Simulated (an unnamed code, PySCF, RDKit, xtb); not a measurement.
# Which structure has the formula C3H5LiZn?, part 3 of 3

Only the formula C3H5LiZn is given. Aim: find the structure of lowest free energy at 298.15 K, then its properties.

xtb, the unnamed code and PySCF; isolated molecules.

### 15 Frequencies after a tight-binding relaxation (GFN2-xTB)

The input, start.xyz:

```xyz
10
c134ar
C     -0.875706    -1.458625    -0.546874
C     -0.443183    -0.409434     0.312342
C      0.444293    -0.522489     1.373747
Li     1.257138    -1.372125    -0.398085
Zn     0.552906    -2.113381    -2.507513
H     -0.950523    -2.460529    -0.107395
H     -1.697564    -1.235505    -1.225850
H     -0.647754     0.606475    -0.036344
H      0.571939    -1.479491     1.886448
H      0.778461     0.354920     1.916444
```

Started as:

```console
xtb start.xyz --gfn 2 --ohess tight
```

Standard output, cut to the lines that bear on the results:

```text
[...]
         ::                     SUMMARY                     ::
         :::::::::::::::::::::::::::::::::::::::::::::::::::::
         :: total energy              -9.744302390426 Eh    ::
         :: gradient norm              0.000177885195 Eh/a0 ::
         :: HOMO-LUMO gap              3.007520627448 eV    ::
         ::.................................................::
         :: SCC energy                -9.906326221990 Eh    ::
         :: -> isotropic ES            0.031978304647 Eh    ::
         :: -> anisotropic ES          0.003034447635 Eh    ::
         :: -> anisotropic XC          0.004612857836 Eh    ::
         :: -> dispersion             -0.005855956700 Eh    ::
         :: repulsion energy           0.162023831565 Eh    ::
         :: add. restraining           0.000000000000 Eh    ::
         :: total charge               0.000000000000 e     ::
         :::::::::::::::::::::::::::::::::::::::::::::::::::::
[...]
          | TOTAL ENERGY               -9.744302390426 Eh   |
          | TOTAL ENTHALPY             -9.669184504711 Eh   |
          | TOTAL FREE ENERGY          -9.708114844030 Eh   |
          | GRADIENT NORM               0.000177853176 Eh/α |
[...]
```

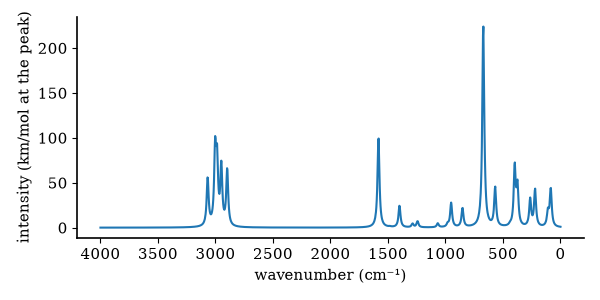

Harmonic infrared spectrum, unscaled, lines broadened by 10 cm⁻¹.

### 16 Electronic excitations (TD-CAM-B3LYP/def2-SVPD)

An in-house driver calls PySCF's response routines at TD-CAM-B3LYP/def2-SVPD; it has no typed input.

Standard output:

```text
coarse grid: 40424 points
cycle   1  E = -1903.8368915867  dE =  1.070e-01  |g| = 4.812e-01  |ddm| = 4.695e+00
cycle   2  E = -1903.8354730076  dE =  1.419e-03  |g| = 5.425e-01  |ddm| = 1.781e+00
cycle   3  E = -1903.8984946097  dE = -6.302e-02  |g| = 4.399e-02  |ddm| = 1.029e+00
cycle   4  E = -1903.8987490836  dE = -2.545e-04  |g| = 2.908e-02  |ddm| = 1.270e-01
cycle   5  E = -1903.8989173507  dE = -1.683e-04  |g| = 2.492e-03  |ddm| = 6.555e-02
cycle   6  E = -1903.8989214132  dE = -4.063e-06  |g| = 9.895e-04  |ddm| = 1.362e-02
final grid: 84376 points
cycle   7  E = -1903.8989334572  dE = -7.642e-07  |g| = 7.520e-04  |ddm| = 6.435e-03
cycle   8  E = -1903.8989335427  dE = -8.541e-08  |g| = 7.171e-04  |ddm| = 2.894e-03
cycle   9  E = -1903.8989336787  dE = -1.361e-07  |g| = 1.030e-04  |ddm| = 1.077e-03
cycle  10  E = -1903.8989336878  dE = -9.033e-09  |g| = 5.470e-05  |ddm| = 5.334e-04
cycle  11  E = -1903.8989336902  dE = -2.451e-09  |g| = 2.267e-05  |ddm| = 4.035e-04
cycle  12  E = -1903.8989336904  dE = -1.764e-10  |g| = 4.726e-06  |ddm| = 4.694e-05
converged SCF energy = -1903.8989336904

Static polarisability (au): isotropic 113.022, principal 83.049 100.588 155.429

Singlet excitations
state   eV       nm        f      main configurations
  1   2.8340    437.5   0.14212   H->L 0.95
  2   2.9894    414.7   0.07775   H->L+1 0.96
  3   4.0707    304.6   0.12990   H->L+2 0.66, H->L+3 0.26
  4   4.1967    295.4   0.26636   H->L+3 0.65, H->L+2 0.27
  5   4.7204    262.7   0.23046   H->L+4 0.91
  6   4.8649    254.9   0.00618   H->L+5 0.90
  7   5.2109    237.9   0.02646   H->L+6 0.76
  8   5.2415    236.5   0.17401   H-1->L 0.83

Triplet excitations (Tamm-Dancoff, eV): 1.9723 2.3437 3.0105
```

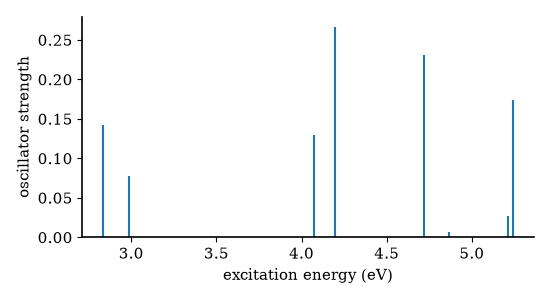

Vertical excitations as sticks.

The roots found:

| excited state | energy (eV) | strength |
| --- | --- | --- |
| 1 | 2.834 | 0.1421 |
| 2 | 2.989 | 0.0777 |
| 3 | 4.071 | 0.1299 |
| 4 | 4.197 | 0.2664 |
| 5 | 4.720 | 0.2305 |
| 6 | 4.865 | 0.0062 |
| 7 | 5.211 | 0.0265 |
| 8 | 5.242 | 0.1740 |

### 17 NMR shieldings (GIAO PBE0/pcSseg-1)

An in-house driver calls PySCF's response routines at GIAO PBE0/pcSseg-1; it has no typed input.

Standard output:

```text
coarse grid: 40424 points
cycle   1  E = -1903.4723236155  dE = -1.917e-03  |g| = 9.017e-01  |ddm| = 2.677e+00
cycle   2  E = -1903.3212801723  dE =  1.510e-01  |g| = 1.490e+00  |ddm| = 1.656e+00
cycle   3  E = -1903.5794661736  dE = -2.582e-01  |g| = 1.142e-01  |ddm| = 9.984e-01
cycle   4  E = -1903.5803116670  dE = -8.455e-04  |g| = 6.178e-02  |ddm| = 1.424e-01
cycle   5  E = -1903.5811630082  dE = -8.513e-04  |g| = 4.312e-03  |ddm| = 6.238e-02
cycle   6  E = -1903.5811668654  dE = -3.857e-06  |g| = 2.062e-03  |ddm| = 7.517e-03
final grid: 84376 points
cycle   7  E = -1903.5811875896  dE =  7.189e-07  |g| = 2.875e-03  |ddm| = 4.391e-03
cycle   8  E = -1903.5811849181  dE =  2.671e-06  |g| = 4.331e-03  |ddm| = 5.830e-03
cycle   9  E = -1903.5811896244  dE = -4.706e-06  |g| = 3.617e-04  |ddm| = 3.671e-03
cycle  10  E = -1903.5811896564  dE = -3.205e-08  |g| = 7.510e-05  |ddm| = 4.488e-04
cycle  11  E = -1903.5811896577  dE = -1.260e-09  |g| = 1.106e-05  |ddm| = 8.161e-05
cycle  12  E = -1903.5811896577  dE = -2.865e-11  |g| = 1.080e-05  |ddm| = 1.664e-05
converged SCF energy = -1903.5811896577

GIAO shielding tensors (ppm)
atom      isotropic    diamagn.    paramagn.     s11        s22        s33       span
  0 C      106.546     257.194    -150.648     45.516    109.941    164.181    118.665
  1 C       33.899     254.766    -220.867    -77.392     13.675    165.413    242.805
  2 C      121.107     254.180    -133.072     52.595    152.677    158.050    105.455
  3 Li      92.811     102.375      -9.564     84.867     92.228    101.337     16.470
  4 Zn    2127.070    2520.537    -393.467   1892.957   1969.206   2519.046    626.089
  5 H       29.967      31.750      -1.783     26.199     30.236     33.466      7.267
  6 H       28.919      32.000      -3.081     26.563     29.597     30.597      4.034
  7 H       25.361      32.796      -7.434     22.233     25.753     28.097      5.864
  8 H       28.104      30.573      -2.469     24.996     26.118     33.197      8.200
  9 H       28.031      30.873      -2.841     25.118     25.974     33.002      7.884
```

Isotropic shieldings (absolute, not shifts):

| atoms | shielding (ppm) |
| --- | --- |
| C1 | 106.5 |
| C2 | 33.9 |
| C3 | 121.1 |
| Li4 | 92.8 |
| Zn5 | 2127.1 |
| H6 | 29.97 |
| H7 | 28.92 |
| H8 | 25.36 |
| H9 | 28.10 |
| H10 | 28.03 |

### 18 The cation at the same geometry (PBE0/def2-TZVPD)

The input, input.yaml:

```yaml
crystal:
  periodic: [false, false, false]
  atoms:
    - {symbol: C, position_ang: [-0.875706, -1.458625, -0.546874]}
    - {symbol: C, position_ang: [-0.443183, -0.409434, 0.312342]}
    - {symbol: C, position_ang: [0.444293, -0.522489, 1.373747]}
    - {symbol: Li, position_ang: [1.257138, -1.372125, -0.398085]}
    - {symbol: Zn, position_ang: [0.552906, -2.113381, -2.507513]}
    - {symbol: H, position_ang: [-0.950523, -2.460529, -0.107395]}
    - {symbol: H, position_ang: [-1.697564, -1.235505, -1.225850]}
    - {symbol: H, position_ang: [-0.647754, 0.606475, -0.036344]}
    - {symbol: H, position_ang: [0.571939, -1.479491, 1.886448]}
    - {symbol: H, position_ang: [0.778461, 0.354920, 1.916444]}
basis:
  gaussian: {orbitals: def2-TZVPD}
total_charge: 1
magnetization: {spin_polarized: true, initial_magnetization: 1}
hamiltonian: {xc: pbe0}
```

Started as:

```console
dft run input.yaml --threads 2 --pin off --max-ram 4350MiB --events-out events.jsonl --progress --plain --runs-dir runs
```

Standard output, cut to the lines that bear on the results:

```text
Warning: RAYON_NUM_THREADS=2 ignored (pool sized by the plan → 2); use --threads N
[... 2 set-up lines as earlier in the session ...]
[...]
1479 factors; their error is unknown
[...]
mean field -51799.68649150 eV, -1903.6033674742 hartree, gradient 7.4e-5 eV, S^2 0.783725; 0 other end points of the search recorded, 0 dependent functions left out
reference -51799.68653096 eV, -1903.6033689242 hartree; 28, 27 occupied and 196, 197 virtual orbitals, 1479 factors
Total energy: -51799.68653096 eV, -1903.6033689242 hartree
```

It took 15 s on 2 threads of Arm Neoverse V1, shared host; peak memory 0.8 GiB.

Difference from the parent: 6.45 eV.

### 19 The anion at the same geometry (PBE0/def2-TZVPD)

The input, input.yaml:

```yaml
crystal:
  periodic: [false, false, false]
  atoms:
    - symbol: C
      position_ang: [-0.875706, -1.458625, -0.546874]
    - symbol: C
      position_ang: [-0.443183, -0.409434, 0.312342]
    - symbol: C
      position_ang: [0.444293, -0.522489, 1.373747]
    - symbol: Li
      position_ang: [1.257138, -1.372125, -0.398085]
    - symbol: Zn
      position_ang: [0.552906, -2.113381, -2.507513]
    - symbol: H
      position_ang: [-0.950523, -2.460529, -0.107395]
    - symbol: H
      position_ang: [-1.697564, -1.235505, -1.225850]
    - symbol: H
      position_ang: [-0.647754, 0.606475, -0.036344]
    - symbol: H
      position_ang: [0.571939, -1.479491, 1.886448]
    - symbol: H
      position_ang: [0.778461, 0.354920, 1.916444]
basis:
  gaussian:
    orbitals: def2-TZVPD
total_charge: -1
magnetization:
  spin_polarized: true
  initial_magnetization: 1
hamiltonian:
  xc: pbe0
scf:
  lower_state_search: off
```

Started as:

```console
dft run input.yaml --threads 2 --pin off --max-ram 4350MiB --events-out events.jsonl --progress --plain --runs-dir runs
```

Standard output, cut to the lines that bear on the results:

```text
Warning: RAYON_NUM_THREADS=2 ignored (pool sized by the plan → 2); use --threads N
[... 2 set-up lines as earlier in the session ...]
[...]
1479 factors; their error is unknown
[...]
mean field -51806.31459880 eV, -1903.8469459247 hartree, gradient 4.8e-6 eV, S^2 0.759357; 0 other end points of the search recorded, 0 dependent functions left out
reference -51806.31465515 eV, -1903.8469479955 hartree; 29, 28 occupied and 195, 196 virtual orbitals, 1479 factors
Total energy: -51806.31465515 eV, -1903.8469479955 hartree
Checks for a lower state left out: stability, starts, cluster_reference, orbital_swaps, neighbouring_geometries, increment
```

Wall time 13 s (2 threads of Arm Neoverse V1, shared host); peak memory 0.72 GiB.

Parent less the species with the added electron: 0.18 eV.

### 20 The triplet at the same geometry (PBE0/def2-TZVPD)

Changes to input.yaml since step 19:

```diff
@@ -26,9 +26,6 @@
     orbitals: def2-TZVPD
-total_charge: -1
 magnetization:
   spin_polarized: true
-  initial_magnetization: 1
+  initial_magnetization: 2
 hamiltonian:
   xc: pbe0
-scf:
-  lower_state_search: off
```

Started as:

```console
dft run input.yaml --threads 2 --pin off --max-ram 4350MiB --events-out events.jsonl --progress --plain --runs-dir runs
```

Standard output, cut to the lines that bear on the results:

```text
Warning: RAYON_NUM_THREADS=2 ignored (pool sized by the plan → 2); use --threads N
[... 2 set-up lines as earlier in the session ...]
[...]
1479 factors; their error is unknown
[...]
mean field -51804.30317505 eV, -1903.7730274651 hartree, gradient 1.7e-5 eV, S^2 2.017373; 5 other end points of the search recorded, 0 dependent functions left out
reference -51804.30323384 eV, -1903.7730296259 hartree; 29, 27 occupied and 195, 197 virtual orbitals, 1479 factors
Total energy: -51804.30323384 eV, -1903.7730296259 hartree
```

It took 29 s on 2 threads of Arm Neoverse V1, shared host; peak memory 0.83 GiB.

It lies 1.84 eV above the singlet.

### 21 What came out

The summary covers parts 1 to 3.

```
                                               quantity                                                                                  value
                                 lowest structure found                                              [Zn][Li]12[CH2][CH]1[CH2]2 ‡, singlet, C1
                                          next finalist                          [Li]1[CH2][CH][CH2][Zn]1 ‡, singlet, 4.4 kcal/mol higher in G
              share at equilibrium, among the finalists                                                                                 99.9 %
                                                 funnel  208 starts, 116 minima at GFN2-xTB, 20 screening runs, 4 rescued, 6 relaxed, 3 ranked
harmonic wavenumbers, lowest and highest (B3LYP/6-31G*)                                                                       84 and 3238 cm⁻¹
                    rotational constants, same geometry                                                          0.3879, 0.05392, 0.04966 cm⁻¹
                        dipole moment (PBE0/def2-TZVPD)                                                                                 0.67 D
                          HOMO energy (PBE0/def2-TZVPD)                                                                               -4.83 eV
                          LUMO energy (PBE0/def2-TZVPD)                                                                               -1.36 eV
                        HOMO–LUMO gap (PBE0/def2-TZVPD)                                                                                3.48 eV
             lowest excitation (TD-CAM-B3LYP/def2-SVPD)                                                                    2.83 eV (f = 0.142)
           strongest of the states computed, same level                                                                    4.20 eV (f = 0.266)
    lowest triplet excitation, same level, Tamm-Dancoff                                                                                1.97 eV
                             vertical ionisation energy                                                                                6.45 eV
                             vertical electron affinity                                                                                0.18 eV
                          vertical triplet less singlet                                                                               +1.84 eV
```

What this shows: `[Zn][Li]12[CH2][CH]1[CH2]2` ‡ comes out lowest. Among the finalists first place is clear (4.4 kcal/mol); structures outside the list aren't covered. B3LYP/6-31G*, HF/def2-SVP and MP2/def2-SVP already put its bonding pattern lowest among the structures in one piece. 22 minima inside the window were never screened. The search is not exhaustive (a finite list of starts, one conformer a finalist), so a lower isomer can't be ruled out. Patterns outside the rules of the enumeration were met only by chance. Bonds to the alkali or alkaline-earth atom are largely ionic, and its place along soft bends is ill-defined. The lowest isomer need not be the one that is made and kept in a bottle, which depends on barriers.

‡ marks the bonded skeleton alone, with all bonds drawn single: no Lewis structure was assigned that passes a check against the bond lengths.
